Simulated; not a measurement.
Run report: C, single-point calculation

- system: C (P6/mmm, 2 atoms in the cell)
- method: DFT, PBE, plane waves, PAW

The structure was made by a generator, so it may or may not be a known phase.

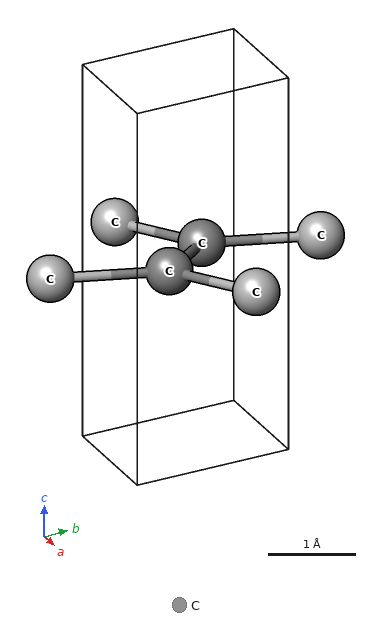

Figure 1. The structure (ball-and-stick view of the cell of the calculation, seen slightly off an axis; neighbours outside the cell are drawn fainter). Near neighbours in the crystal (not all of them lie inside the picture): C has 3 C at 1.42 Å.

The input:
```yaml
crystal:
  lattice:
    - [2.4664962761, 0.0, 0.0]
    - [-1.233248138, 2.1360484335, 0.0]
    - [0.0, 0.0, 4.4239407652]
  atoms:
    - { symbol: c, position: [0.3333333333, 0.6666666667, 0.5] }
    - { symbol: C, position: [0.6666666667, 0.3333333333, 0.5] }
basis:
  ecutwfc: 420
kpoints:
  mp_grid: { grid: [24, 24, 12] }
hamiltonian:
  xc: pbe
scf:
  occupations: { method: gaussian, width: 0.1 }
  max_iter: 80
output:
  forces: true
  eigenvalues: true
  stress: true
```

Run on 1 thread of Arm Neoverse V1, 24 GiB of memory available, shared host.

Launched with:
```bash
dft run input.yaml --threads 1 --pin off --max-ram 2560MiB --backend cpu --events-out ev --progress --plain --runs-dir out
```

The program's output:
```
Error: YAML parse error: error: line 7 column 17: `c` is not an element symbol (H … Og, case-exact)
 --> <input>:7:17
  |
5 |     - [0.0, 0.0, 4.4239407652]
6 |   atoms:
7 |     - { symbol: c, position: [0.3333333333, 0.6666666667, 0.5] }
  |                 ^ `c` is not an element symbol (H … Og, case-exact)
8 |     - { symbol: C, position: [0.6666666667, 0.3333333333, 0.5] }
9 | basis:
  |
```

Outcome:

```csv
quantity,value
outcome,refused by the program
space group (tolerance 0.01 Å),P6/mmm (191)
```

What went wrong:

This input holds a deliberate fault: an unknown element (`crystal.atoms[0].symbol`). The program refused the input: “YAML parse error: error: line 7 column 17: `c` is not an element symbol (H … Og, case-exact) --> <input>:7:17 | 5 | - [0.0, 0.0, 4.4239407652] 6 | atoms: 7 | - { symbol: c, position: [0.3333333333, 0.6666666667, 0.5] } | ^ `c` is not an element symbol (H … Og, case-exact) 8 | - { symbol: C, position: [0.6666666667, …”

The run behind this (2 atoms in its input) lasted 0.02 s of wall time on one thread of Arm Neoverse V1. The machine was shared, so the time is rough. The program was a development build.
